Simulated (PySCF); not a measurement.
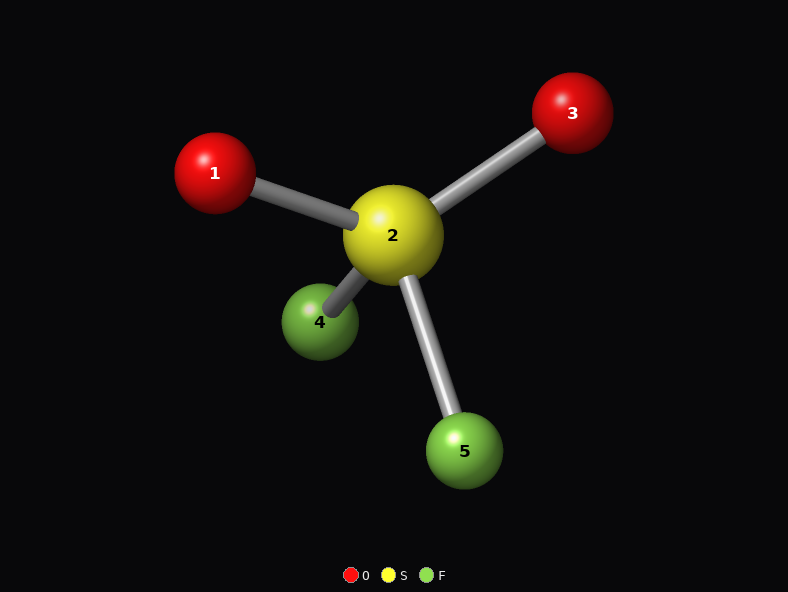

The atoms are numbered. The geometry was computed by an optimisation with PBE0-D3(BJ)/def2-SVP. No frequency run is at hand to confirm it as a minimum.

Give these bond angles: O1–S2–O3, O1–S2–F4, F4–S2–F5.

| angle | degrees |
| --- | --- |
| O1–S2–O3 | 125.8 |
| O1–S2–F4 | 108.0 |
| F4–S2–F5 | 94.8 |

Timing: the PBE0-D3(BJ)/def2-SVP geometry optimisation behind this (5 atoms in its input) needed 13 s of wall time on one thread of Arm Neoverse V1, with a peak memory of 0.31 GiB. The host was shared with other jobs, which can slow a run.
